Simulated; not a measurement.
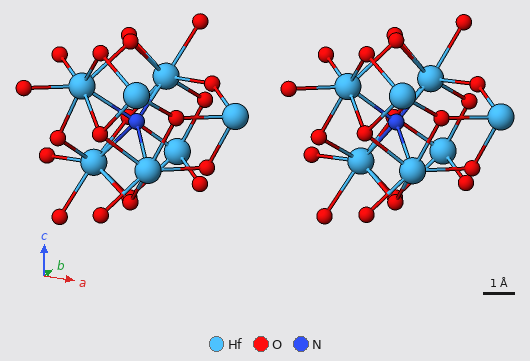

Two geometries of a defect cell of composition Hf32O63N (cell charge +1), drawn at one scale. One is the start of a relaxation, the other its converged end. A ball-and-stick model of the atoms within 4.2 Å of the atom that moves most (axes of the cell of the calculation (origin shifted)), seen slightly off an axis.

Method: DFT, PBEsol, PAW, plane waves. Set-up: plane-wave cutoff 420 eV; k-point mesh 1 × 1 × 1; mesh shifted by (0.25, 0.25, 0.25); collinear spin; atoms relaxed in a fixed cell; force threshold 0.03 eV/Å; at most 80 steps.

> Which one is relaxed?

The left one is the relaxed one. The N atom moves most: 0.20 Å along [3 −1 1]. Largest moves by element: N 0.20 Å, O 0.14 Å, Hf 0.10 Å. The cell doesn't change. Some distances before and after: Hf–N 2.224 → 2.469 Å, Hf–N 2.185 → 2.307 Å, Hf–Hf 3.405 → 3.525 Å, Hf–O 2.135 → 2.040 Å. Among the angles between lasting bonds that change: Hf–N–Hf 134.3° → 144.1°, Hf–N–Hf 102.9° → 95.3°, Hf–N–Hf 107.7° → 103.6°. After 5 geometry steps the energy has fallen by 1.142 eV per cell of the calculation. The largest force component goes from 1.5 to 0.022 eV/Å.

Limits of the set-up: the cell is charged, on a uniform background, and energies carry no finite-size correction.

Cost: the PBEsol relaxation behind this (96 atoms in its input) needed 11 s (wall time) on one NVIDIA GB200 GPU, with 8 threads of Arm Neoverse V2. Command: `dft run in.yaml --threads 8 --pin off --max-ram 118750MiB --runs-dir r --events-out ev --progress --plain --backend cuda --devices 0, --max-vram 170GiB`. The host was shared, so the time is rough. The program was a development build.
